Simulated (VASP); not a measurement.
# FeGe2 with PBEsol + U: from relaxation to properties, part 9 of 13

What structure does FeGe2 take at this level, and what are its properties? The start is a computed cell from the Materials Project.

VASP 6.6.1, plane waves and PAW; the level of theory is named at each step.

Still holding for the runs below: The magnetic order is the lowest of the few collinear ones that converged above; longer or canted patterns were not tried. The cell is doubled for it, so bands and modes from the zone boundary of the chemical cell fold onto Γ and the labels are those of the larger cell. The k-mesh is coarse for a metal. A U on the itinerant d states of such a compound is hard to justify; it moves the bands at the Fermi level and favours large moments.

So far. Step 9 (Second relaxation): It ends with a largest force of 0.003 eV/Å and a pressure of 0.00 GPa. Step 10 (Density, ELF and potential (PBEsol + U)): In this run the pressure is -0.02 GPa, small enough to go on. The relaxed cell has a = 6.058, c = 4.967 Å (conventional setting).

## (11) Band structure (PBEsol + U)

Level of this step: PBEsol, DFT+U (Fe d 5 eV), spin-polarised from an antiferromagnetic start; plane waves and PAW (Fe, Ge_d) (VASP).

The mesh alone shows little of the dispersion and can miss band extrema, so KPOINTS_OPT adds a path through the symmetry points after the self-consistent cycle.

Contents of INCAR:

```
SYSTEM = FeGe2
PREC = Accurate
ENCUT = 410
EDIFF = 1E-06
NELM = 100
ISMEAR = 0
SIGMA = 0.05
LREAL = .FALSE.
ALGO = Normal
GGA = PS
NBANDS = 111
ISPIN = 2
MAGMOM = 2.891 -2.891 2.891 -2.891 0 0 0 0 0 0 0 0
LDAU = .TRUE.
LDAUTYPE = 2
LDAUL = 2 -1
LDAUU = 5 0
LDAUJ = 0 0
LDAUPRINT = 1
LASPH = .TRUE.
LMAXMIX = 4
LORBIT = 11
LWAVE = .FALSE.
LCHARG = .FALSE.
KPAR = 8
```

Contents of POSCAR:

```
FeGe2
1.0
    0.0000000000      0.0000000000      4.9670137508
    0.0000000000      6.0584585696      0.0000000000
   -6.0584585696      0.0000000000      0.0000000000
Fe Ge
4 8
Direct
    0.7500000000      0.0000000000      0.0000000000
    0.2500000000      0.5000000000      0.5000000000
    0.2500000000      0.0000000000      0.0000000000
    0.7500000000      0.5000000000      0.5000000000
    0.0000000000      0.1537913001      0.3462086999
    0.5000000000      0.6537913001      0.8462086999
    0.0000000000      0.3462086999      0.8462086999
    0.5000000000      0.8462086999      0.3462086999
    0.5000000000      0.1537913001      0.6537913001
    0.0000000000      0.6537913001      0.1537913001
    0.5000000000      0.3462086999      0.1537913001
    0.0000000000      0.8462086999      0.6537913001
```

Contents of KPOINTS:

```
Automatic mesh
0
Gamma
5 4 4
0 0 0
```

Contents of KPOINTS_OPT:

```
Line mode
12
Line-mode
Reciprocal
  0.00000000   0.00000000   0.00000000 GAMMA
  0.00000000   0.00000000   0.50000000 X

  0.00000000   0.00000000   0.50000000 X
  0.00000000   0.50000000   0.50000000 M

  0.00000000   0.50000000   0.50000000 M
  0.00000000   0.00000000   0.00000000 GAMMA

  0.00000000   0.00000000   0.00000000 GAMMA
  0.50000000   0.00000000   0.00000000 Z

  0.50000000   0.00000000   0.00000000 Z
  0.50000000   0.00000000   0.50000000 R

  0.50000000   0.00000000   0.50000000 R
  0.50000000   0.50000000   0.50000000 A

  0.50000000   0.50000000   0.50000000 A
  0.50000000   0.00000000   0.00000000 Z

  0.00000000   0.00000000   0.50000000 X
  0.50000000   0.00000000   0.50000000 R

  0.00000000   0.50000000   0.50000000 M
  0.50000000   0.50000000   0.50000000 A
```

The projector-augmented-wave data sets are Fe and Ge_d (PBE family, release 64).

The run is started by

```sh
$ mpirun -np 8 vasp_std
```

Output:

```text
[... set-up lines as in an earlier step ...]
 entering main loop
       N       E                     dE             d eps       ncg     rms          rms(c)
DAV:   1     0.158345702576E+04    0.15835E+04   -0.43176E+04  9906   0.313E+03
DAV:   2     0.304997789067E+03   -0.12785E+04   -0.11619E+04  7992   0.816E+02
DAV:   3    -0.295116803783E+02   -0.33451E+03   -0.31100E+03  8000   0.219E+02
DAV:   4    -0.629280908900E+02   -0.33416E+02   -0.32321E+02  8922   0.779E+01
DAV:   5    -0.639532997551E+02   -0.10252E+01   -0.10199E+01  8952   0.168E+01    0.274E+01
DAV:   6    -0.714641987689E+02   -0.75109E+01   -0.38859E+01  9320   0.609E+01    0.448E+01
DAV:   7    -0.598363132757E+02    0.11628E+02   -0.20941E+01  9097   0.451E+01    0.872E+00
DAV:   8    -0.603720462355E+02   -0.53573E+00   -0.21496E+00 10200   0.653E+00    0.537E+00
DAV:   9    -0.605192800084E+02   -0.14723E+00   -0.38369E-01 10134   0.452E+00    0.216E+00
DAV:  10    -0.606165995693E+02   -0.97320E-01   -0.14233E-01  9872   0.183E+00    0.120E+00
DAV:  11    -0.606936488268E+02   -0.77049E-01   -0.75455E-02  9867   0.121E+00    0.682E-01
DAV:  12    -0.607329704517E+02   -0.39322E-01   -0.34307E-02  9931   0.586E-01    0.455E-01
DAV:  13    -0.607454259452E+02   -0.12455E-01   -0.16687E-02  9718   0.433E-01    0.281E-01
DAV:  14    -0.607489147309E+02   -0.34888E-02   -0.84859E-03 10353   0.332E-01    0.109E-01
DAV:  15    -0.607492257024E+02   -0.31097E-03   -0.23507E-03  8859   0.177E-01    0.953E-02
DAV:  16    -0.607492571024E+02   -0.31400E-04   -0.87521E-05  9131   0.376E-02    0.489E-02
DAV:  17    -0.607492836307E+02   -0.26528E-04   -0.54651E-05  8491   0.274E-02    0.196E-02
DAV:  18    -0.607492891732E+02   -0.55426E-05   -0.20405E-05  7556   0.167E-02    0.124E-02
DAV:  19    -0.607492909363E+02   -0.17630E-05   -0.13128E-06  6011   0.478E-03    0.470E-03
DAV:  20    -0.607492916399E+02   -0.70359E-06   -0.55353E-07  5211   0.288E-03
   1 F= -.60749292E+02 E0= -.60746526E+02  d E =-.553150E-02  mag=    -0.0000
 Start KPOINTS_OPT (optional k-point list driver)
k-point batch [1-18\108]
       N       E                     dE             ncg
DAV:   1     0.756006483978E+04   -0.15647E+05     9830
DAV:   2    -0.152751878078E+05   -0.22835E+05     7992
DAV:   3    -0.213106713500E+05   -0.60355E+04     7992
DAV:   4    -0.219018866143E+05   -0.59122E+03     9004
DAV:   5    -0.219196521813E+05   -0.17766E+02     9024
DAV:   6    -0.219199982895E+05   -0.34611E+00     9521
DAV:   7    -0.219200086986E+05   -0.10409E-01     8985
DAV:   8    -0.219200093011E+05   -0.60251E-03    10856
DAV:   9    -0.219200093143E+05   -0.13191E-04     7249
DAV:  10    -0.219200093149E+05   -0.66563E-06     5737
[...]
k-point batch [91-108\108]
       N       E                     dE             ncg
DAV:   1     0.746553838877E+04   -0.47638E+05     9805
DAV:   2    -0.152396245482E+05   -0.22705E+05     7992
DAV:   3    -0.212242074529E+05   -0.59846E+04     8008
DAV:   4    -0.218173055222E+05   -0.59310E+03     8977
DAV:   5    -0.218354464738E+05   -0.18141E+02     8800
DAV:   6    -0.218357925414E+05   -0.34607E+00     9288
DAV:   7    -0.218358038491E+05   -0.11308E-01     8866
DAV:   8    -0.218358044962E+05   -0.64709E-03    10792
DAV:   9    -0.218358045099E+05   -0.13688E-04     7196
DAV:  10    -0.218358045106E+05   -0.72124E-06     5584
```

Elapsed: 5 min, on 8 MPI ranks of Intel Xeon 6975P-C (Granite Rapids), shared host; peak memory 6.5 GiB.

Parts of OUTCAR (step 11):

```text
   k-points           NKPTS =     18   k-points in BZ     NKDIM =     18   number of bands    NBANDS=    111

   NELECT =     144.0000    total number of electrons

atom =   1  type =  1  l = 2

 onsite density matrix

spin component  1

  0.9233 -0.0000  0.0000 -0.0000  0.0000
 -0.0000  0.9327 -0.0000  0.0000  0.0000
  0.0000 -0.0000  0.9266 -0.0000  0.0000
 -0.0000  0.0000 -0.0000  0.9327  0.0000
  0.0000  0.0000  0.0000  0.0000  0.9112

spin component  2

  0.1456  0.0000  0.0000 -0.0000 -0.0000
  0.0000  0.1533  0.0000  0.0000 -0.0000
  0.0000  0.0000  0.5889 -0.0000 -0.0000
 -0.0000  0.0000 -0.0000  0.1533 -0.0000
 -0.0000 -0.0000 -0.0000 -0.0000  0.7126

 occupancies and eigenvectors

  o =  0.1456  v =  0.0000  0.0000  0.0000  0.0000  0.0000  1.0000  0.0000  0.0000  0.0000  0.0000      0.0000  0.0000  0.0000  0.0000  0.0000  0.0000  0.0000  0.0000  0.0000  0.0000
  o =  0.1533  v =  0.0000  0.0000  0.0000  0.0000  0.0000  0.0000 -0.0079 -0.0000 -1.0000 -0.0000      0.0000  0.0000  0.0000  0.0000  0.0000  0.0000  0.0000  0.0000  0.0000  0.0000
  o =  0.1533  v =  0.0000  0.0000  0.0000  0.0000  0.0000  0.0000 -1.0000  0.0000  0.0079 -0.0000      0.0000  0.0000  0.0000  0.0000  0.0000  0.0000  0.0000  0.0000  0.0000  0.0000
  o =  0.5889  v =  0.0000  0.0000  0.0000  0.0000  0.0000  0.0000  0.0000  1.0000 -0.0000  0.0000      0.0000  0.0000  0.0000  0.0000  0.0000  0.0000  0.0000  0.0000  0.0000  0.0000
  o =  0.7126  v =  0.0000  0.0000  0.0000  0.0000  0.0000  0.0000 -0.0000 -0.0000 -0.0000  1.0000      0.0000  0.0000  0.0000  0.0000  0.0000  0.0000  0.0000  0.0000  0.0000  0.0000
  o =  0.9112  v =  0.0000 -0.0000  0.0000  0.0000 -1.0000  0.0000  0.0000  0.0000  0.0000  0.0000      0.0000  0.0000  0.0000  0.0000  0.0000  0.0000  0.0000  0.0000  0.0000  0.0000
  o =  0.9233  v =  1.0000  0.0000  0.0000  0.0000  0.0000  0.0000  0.0000  0.0000  0.0000  0.0000      0.0000  0.0000  0.0000  0.0000  0.0000  0.0000  0.0000  0.0000  0.0000  0.0000
  o =  0.9266  v =  0.0000 -0.0000  1.0000  0.0000  0.0000  0.0000  0.0000  0.0000  0.0000  0.0000      0.0000  0.0000  0.0000  0.0000  0.0000  0.0000  0.0000  0.0000  0.0000  0.0000
  o =  0.9327  v =  0.0000 -0.9971 -0.0000 -0.0757  0.0000  0.0000  0.0000  0.0000  0.0000  0.0000      0.0000  0.0000  0.0000  0.0000  0.0000  0.0000  0.0000  0.0000  0.0000  0.0000
  o =  0.9327  v =  0.0000 -0.0757 -0.0000  0.9971  0.0000  0.0000  0.0000  0.0000  0.0000  0.0000      0.0000  0.0000  0.0000  0.0000  0.0000  0.0000  0.0000  0.0000  0.0000  0.0000

atom =   2  type =  1  l = 2

 onsite density matrix

spin component  1

  0.1456 -0.0000 -0.0000 -0.0000 -0.0000
 -0.0000  0.1533  0.0000 -0.0000 -0.0000
 -0.0000  0.0000  0.5889 -0.0000  0.0000
 -0.0000 -0.0000 -0.0000  0.1533 -0.0000
 -0.0000 -0.0000  0.0000 -0.0000  0.7126

spin component  2

  0.9233  0.0000  0.0000 -0.0000  0.0000
  0.0000  0.9327  0.0000  0.0000  0.0000
  0.0000  0.0000  0.9266  0.0000 -0.0000
 -0.0000  0.0000  0.0000  0.9327  0.0000
  0.0000  0.0000 -0.0000  0.0000  0.9112

 occupancies and eigenvectors

  o =  0.1456  v =  1.0000  0.0000  0.0000  0.0000  0.0000  0.0000  0.0000  0.0000  0.0000  0.0000      0.0000  0.0000  0.0000  0.0000  0.0000  0.0000  0.0000  0.0000  0.0000  0.0000
  o =  0.1533  v =  0.0000  0.0155  0.0000  0.9999  0.0000  0.0000  0.0000  0.0000  0.0000  0.0000      0.0000  0.0000  0.0000  0.0000  0.0000  0.0000  0.0000  0.0000  0.0000  0.0000
  o =  0.1533  v =  0.0000  0.9999 -0.0000 -0.0155 -0.0000  0.0000  0.0000  0.0000  0.0000  0.0000      0.0000  0.0000  0.0000  0.0000  0.0000  0.0000  0.0000  0.0000  0.0000  0.0000
  o =  0.5889  v =  0.0000 -0.0000  1.0000 -0.0000 -0.0000  0.0000  0.0000  0.0000  0.0000  0.0000      0.0000  0.0000  0.0000  0.0000  0.0000  0.0000  0.0000  0.0000  0.0000  0.0000
  o =  0.7126  v =  0.0000 -0.0000 -0.0000  0.0000 -1.0000  0.0000  0.0000  0.0000  0.0000  0.0000      0.0000  0.0000  0.0000  0.0000  0.0000  0.0000  0.0000  0.0000  0.0000  0.0000
[...]
o =  0.5889  v =  0.0000 -0.0000 -1.0000  0.0000 -0.0000  0.0000  0.0000  0.0000  0.0000  0.0000      0.0000  0.0000  0.0000  0.0000  0.0000  0.0000  0.0000  0.0000  0.0000  0.0000
  o =  0.7126  v =  0.0000 -0.0000 -0.0000  0.0000  1.0000  0.0000  0.0000  0.0000  0.0000  0.0000      0.0000  0.0000  0.0000  0.0000  0.0000  0.0000  0.0000  0.0000  0.0000  0.0000
  o =  0.9112  v =  0.0000  0.0000  0.0000  0.0000  0.0000  0.0000 -0.0000 -0.0000  0.0000  1.0000      0.0000  0.0000  0.0000  0.0000  0.0000  0.0000  0.0000  0.0000  0.0000  0.0000
  o =  0.9233  v =  0.0000  0.0000  0.0000  0.0000  0.0000  1.0000  0.0000  0.0000  0.0000  0.0000      0.0000  0.0000  0.0000  0.0000  0.0000  0.0000  0.0000  0.0000  0.0000  0.0000
  o =  0.9266  v =  0.0000  0.0000  0.0000  0.0000  0.0000  0.0000 -0.0000 -1.0000  0.0000 -0.0000      0.0000  0.0000  0.0000  0.0000  0.0000  0.0000  0.0000  0.0000  0.0000  0.0000
  o =  0.9327  v =  0.0000  0.0000  0.0000  0.0000  0.0000  0.0000 -0.3550 -0.0000 -0.9349  0.0000      0.0000  0.0000  0.0000  0.0000  0.0000  0.0000  0.0000  0.0000  0.0000  0.0000
  o =  0.9327  v =  0.0000  0.0000  0.0000  0.0000  0.0000  0.0000 -0.9349  0.0000  0.3550 -0.0000      0.0000  0.0000  0.0000  0.0000  0.0000  0.0000  0.0000  0.0000  0.0000  0.0000

 E-fermi :   7.3659

 spin component 1
 k-point     1 :       0.0000    0.0000    0.0000
  band No.  band energies     occupation
    ...
     67       5.0254      1.00000
     68       5.4160      1.00000
     69       5.4717      1.00000
     70       5.6024      1.00000
     71       7.1667      1.00000
     72       7.3895      0.25169
     73       7.5361      0.00000
     74       7.6842      0.00000
     75       7.6843      0.00000
     76       7.7864      0.00000
    ...

 k-point     2 :       0.2000    0.0000    0.0000
  band No.  band energies     occupation
    ...
     67       5.6362      1.00000
     68       5.7498      1.00000
     69       5.8075      1.00000
     70       5.8075      1.00000
     71       5.8332      1.00000
     72       7.5183      0.00001
     73       7.5692      0.00000
     74       7.5692      0.00000
     75       7.8604      0.00000
     76       8.0407      0.00000
    ...

  Total       -0.0363098     -0.0363098     -0.0026036      0.0000000     -0.0000000      0.0000000
  in kB       -0.3190908     -0.3190908     -0.0228807      0.0000000     -0.0000000      0.0000000
  external PRESSURE =      -0.2203541 kB  Pullay stress =       0.0000000 kB

 POSITION                                       TOTAL-FORCE (eV/Angst)
 -----------------------------------------------------------------------------------
      0.00000      0.00000      3.72526        -0.000000      0.000000     -0.000000
     -3.02923      3.02923      1.24175        -0.000000      0.000000     -0.000000
      0.00000      0.00000      1.24175        -0.000000      0.000000     -0.000000
     -3.02923      3.02923      3.72526         0.000000      0.000000     -0.000000
     -2.09749      0.93174      0.00000        -0.002459     -0.002459      0.000000
     -5.12672      3.96097      2.48351        -0.002459     -0.002459     -0.000000
     -5.12672      2.09749      0.00000        -0.002459      0.002459      0.000000
     -2.09749      5.12672      2.48351        -0.002459      0.002459      0.000000
     -3.96097      0.93174      2.48351         0.002459     -0.002459     -0.000000
     -0.93174      3.96097      0.00000         0.002459     -0.002459      0.000000
     -0.93174      2.09749      2.48351         0.002459      0.002459     -0.000000
     -3.96097      5.12672      0.00000         0.002459      0.002459      0.000000
 -----------------------------------------------------------------------------------
    total drift:                                0.000000     -0.000000      0.000000

  FREE ENERGIE OF THE ION-ELECTRON SYSTEM (eV)
  ---------------------------------------------------
  free  energy   TOTEN  =       -60.7492916399 eV

  energy  without entropy=      -60.7437601373  energy(sigma->0) =      -60.74652589

 magnetization (x)
# of ion       s       p       d       tot
------------------------------------------
    1        0.012   0.008   2.870   2.891
    2       -0.012  -0.008  -2.870  -2.891
    3        0.012   0.008   2.870   2.891
    4       -0.012  -0.008  -2.870  -2.891
    5        0.000   0.000   0.000   0.000
    6        0.000   0.000   0.000   0.000
    7        0.000   0.000   0.000   0.000
    8        0.000   0.000   0.000   0.000
    9        0.000   0.000   0.000   0.000
   10        0.000   0.000   0.000   0.000
   11        0.000   0.000   0.000   0.000
   12        0.000   0.000   0.000   0.000
--------------------------------------------------
tot         -0.000  -0.000   0.000  -0.000

[... 10 parts as in an earlier step ...]

[... 6 further parts left out ...]
```

Spin-orbit coupling is off here; it would split degenerate levels. The cell is typed on its shortest vectors, so the axes of tensors and the coordinates of k-points follow the printed cell and not the standard setting.

This step gave:

| Quantity | Value |
| --- | --- |
| bands | 111 |
| pressure | -0.02204 GPa |

Both spin channels agree. Electronic bands along the path, in eV, zero at the Fermi level; # counts the bands kept:

```csv
point,#27,#28,#29,#30,#31,#32,#33,#34
Γ,-1.89,-1.76,-0.20,0.02,0.17,0.32,0.32,0.42
X,-1.35,-1.21,-0.90,-0.90,-0.82,0.21,1.02,1.16
M,-1.65,-1.48,-0.87,-0.63,-0.63,0.42,0.69,1.79
Γ,-1.89,-1.76,-0.20,0.02,0.17,0.32,0.32,0.42
Z,-1.45,-1.45,-1.24,-1.24,1.40,1.40,1.40,1.40
R,-0.30,-0.30,0.15,0.15,0.71,0.71,1.25,1.25
A,-0.83,-0.83,-0.65,-0.65,-0.49,-0.49,1.03,1.03
Z,-1.45,-1.45,-1.24,-1.24,1.40,1.40,1.40,1.40
jump to X,-1.35,-1.21,-0.90,-0.90,-0.82,0.21,1.02,1.16
R,-0.30,-0.30,0.15,0.15,0.71,0.71,1.25,1.25
jump to M,-1.65,-1.48,-0.87,-0.63,-0.63,0.42,0.69,1.79
A,-0.83,-0.83,-0.65,-0.65,-0.49,-0.49,1.03,1.03
```

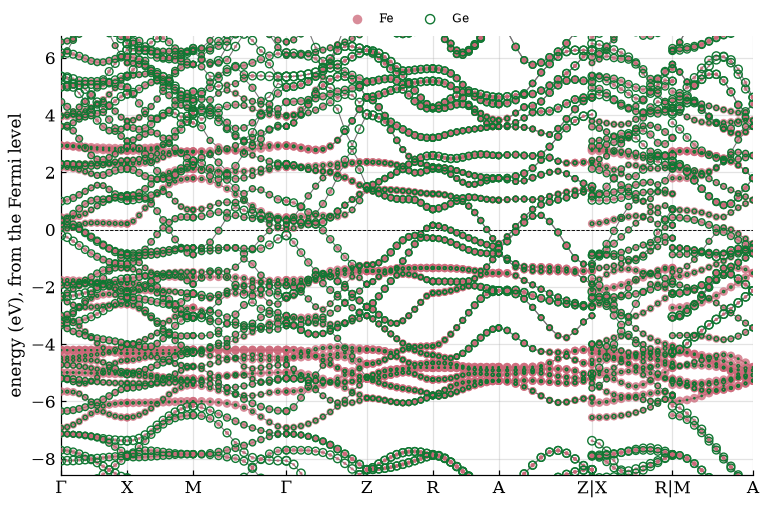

Electronic bands along the path; dots are coloured as in the legend, and their area grows with the weight.

There is no gap at this level.

[end of part 9 of 13]

[Lines on the potential files, build, host, timing and source positions are cut from VASP's logs without a mark.]

[Logs are printed without paths, hosts, clocks, repeated set-up lines and the standing remarks that a program may print on its own settings, such as how far it seeks lower states.]

[Hosts, paths, dates, database ids (printed as entryN), source tags and the programs' standing remarks are cut or masked in the printed files.]

[A measured line is paired with the nearest computed mode of its activity, which favours agreement.]

[In band tables of VASP the shares of atoms and orbitals are scaled to a sum of 1 inside the atoms' spheres.]
